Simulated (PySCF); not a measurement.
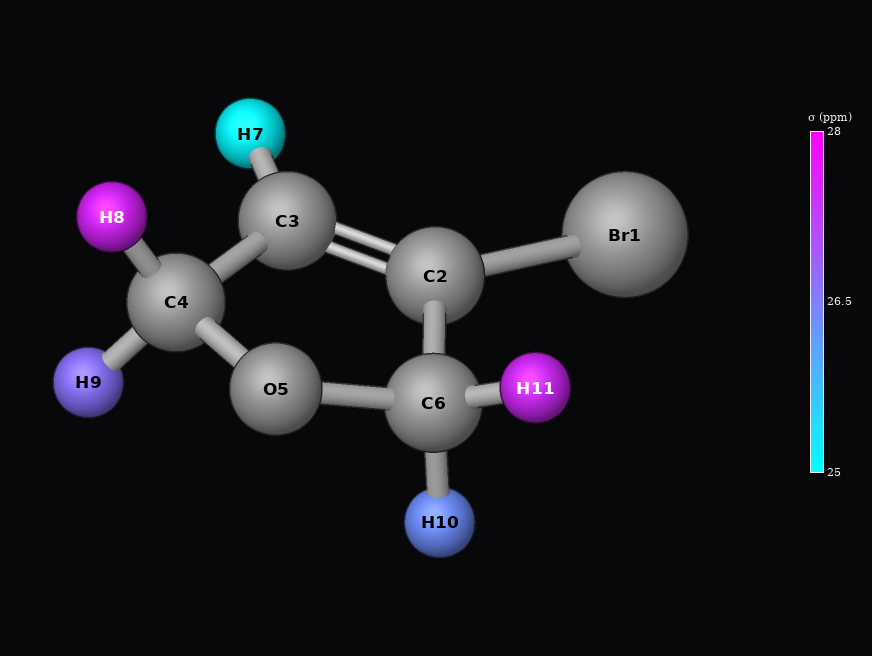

Atoms are coloured by their isotropic NMR shieldings (H only, the others grey). Geometry: a frame of a GFN2-xTB molecular-dynamics simulation, not a minimum. Method: GIAO PBE0/pcSseg-1 NMR shielding, non-relativistic, gas phase (PySCF 2.14.0).

List the isotropic NMR shieldings of the H atoms.

```csv
atom,σ (ppm)
H7,25.08
H8,27.58
H9,26.64
H10,26.32
H11,27.50
```

Run time: the PBE0/pcSseg-1 NMR shielding run behind this (11 atoms in its input) took 41 s of wall time on one thread (processor not recorded).
